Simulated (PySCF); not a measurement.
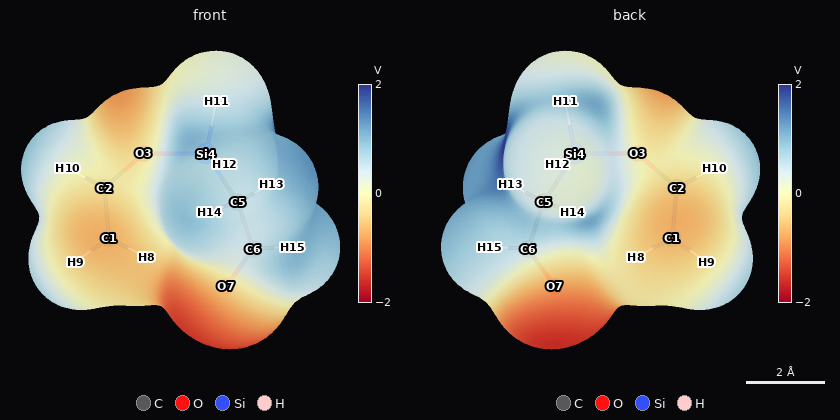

*C$_{4}$H$_{8}$O$_{2}$Si (SMILES C=CO[SiH2]CC=O). The electrostatic potential painted on the density surface at 0.002 e/bohr³, seen from the front and from behind; the colour scale runs from red (negative) to blue (positive).*

Geometry: GFN2-xTB.

Method: PBE0/pcSseg-1, SCF density, gas phase, non-relativistic (PySCF).

```csv
atom,x (Å),y (Å),z (Å)
C,1.9794,-0.8935,-0.4406
C,2.0775,0.4217,-0.4357
O,1.1197,1.2968,-0.0503
Si,-0.3404,1.2514,0.6391
C,-1.6052,0.1693,-0.3481
C,-1.7409,-1.1430,0.3092
O,-1.0688,-2.1170,0.0826
H,1.0875,-1.4055,-0.1241
H,2.8012,-1.4973,-0.7775
H,2.9701,0.9428,-0.7625
H,-0.7107,2.6518,0.4979
H,-0.2812,0.7707,2.0191
H,-2.5641,0.6785,-0.3789
H,-1.2172,0.0493,-1.3591
H,-2.5111,-1.1680,1.1071
```

Q: Where is the surface potential most negative and most positive?

A: The most negative region (about −1.6 V) lies over O7, the most positive (about +1.8 V) over Si4. O7 is a likely acceptor of a hydrogen bond.

The PBE0/pcSseg-1 NMR shielding run behind this (15 atoms in its input) took 18 s of wall time on one thread of AMD EPYC 9R45, with a peak memory of 0.75 GiB. The host was shared with other jobs.
